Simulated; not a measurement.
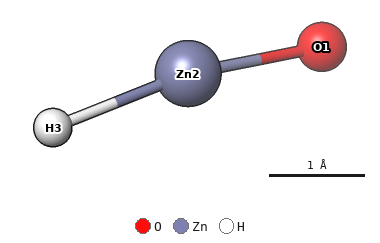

The starting structure (ball-and-stick view, seen at a tilt; atoms are numbered from 1 in the order of the input). Sticks mark near contacts.

# Geometry relaxation of ZnHO (charge −1)

System: ZnHO, charge −1.
Method: UKS BHLYP/def2-SVP.

It belongs to a series of runs on one base structure; here: start relaxed.

**Input**
```yaml
crystal:
  periodic: [false, false, false]
  atoms:
    - { symbol: O, position_ang: [-1.29332, 0.81297, -0.61587] }
    - { symbol: Zn, position_ang: [0.04082, 0.09587, 0.03342] }
    - { symbol: H, position_ang: [1.2525, -0.90884, 0.58245] }
total_charge: -1
magnetization:
  spin_polarized: true
basis:
  gaussian: { orbitals: def2-SVP }
hamiltonian:
  xc: bhlyp
relax:
  f_tol: 0.02
  max_steps: 40
```

Launched with:
```bash
dft run input.yaml --threads 1 --pin off --max-ram 2048MiB --backend cpu --events-out ev --progress --plain --runs-dir out
```

**Output**
```
Error: YAML parse error: error: line 13 column 7: hamiltonian.xc: unknown variant `bhlyp`, expected one of `lda`, `lda-pw`, `pw92`, `pbe`, `pbesol`, `rpbe`, `revpbe`, `blyp`, `pbe0`, `revpbe0`, `b3lyp`, `b3lyp5`, `hse06`, `wpbeh`, `hiss`, `lc_wpbe`, `cam_b3lyp`, `hf`, `r2scan`, `r2scanh`, `r2scan0`, `r2scan50`
  --> <input>:13:7
   |
11 |   gaussian: { orbitals: def2-SVP }
12 | hamiltonian:
13 |   xc: bhlyp
   |       ^ hamiltonian.xc: unknown variant `bhlyp`, expected one of `lda`, `lda-pw`, `pw92`, `pbe`, `pbesol`, `rpbe`, `revpbe`, `blyp`, `pbe0`, `revpbe0`, `b3lyp`, `b3lyp5`, `hse06`, `wpbeh`, `hiss`, `lc_wpbe`, `cam_b3lyp`, `hf`, `r2scan`, `r2scanh`, `r2scan0`, `r2scan50`
14 | relax:
15 |   f_tol: 0.02
   |
```

**Outcome**

```csv
quantity,value
outcome,refused by the program
hardware,"1 CPU thread, shared host"
```

The program refused the input: “YAML parse error: error: line 13 column 7: hamiltonian.xc: unknown variant `bhlyp`, expected one of `lda`, `lda-pw`, `pw92`, `pbe`, `pbesol`, `rpbe`, `revpbe`, `blyp`, `pbe0`, `revpbe0`, `b3lyp`, `b3lyp5`, `hse06`, `wpbeh`, `hiss`, `lc_wpbe`, `cam_b3lyp`, `hf`, `r2scan`, `r2scanh`, `r2scan0`, `r2scan50` --> …”

The BHLYP/def2-SVP relaxation behind this (3 atoms in its input) lasted 0.02 s of wall time on one thread (processor not recorded). The program was a development build.
